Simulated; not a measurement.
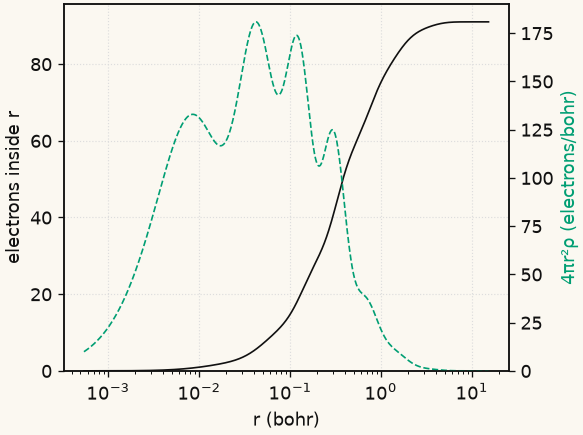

System: the uranium ion U⁺, configuration [Rn] 5f3 7s2. All numbers are computed, not measured: scalar-relativistic Kohn-Sham, LDA (Slater exchange, Perdew-Wang correlation), spin-unpolarised, spherical densities, point nucleus (the in-house radial solver).

```
Z 92
configuration [Rn] 5f3 7s2 6d0 7p0
relativity scalar-relativistic
functional lda,pw
spin unpolarised
nucleus point
c 137.035999084
```

The plot shows the number of electrons inside radius r (solid) and the radial density 4πr²ρ (dashed).

Read the plot.

The count levels off at 91 electrons. Half of them lie within 0.339 bohr, 90 % within 1.45 bohr and 99 % within 3.79 bohr. The radial density has minima at 0.0173, 0.0748 and 0.208 bohr, where the count stands at 1.8, 10.9 and 30.1; these part the shells that the density resolves.

Run time: the run behind this needed 0.18 s (wall time) on one thread (processor not recorded).
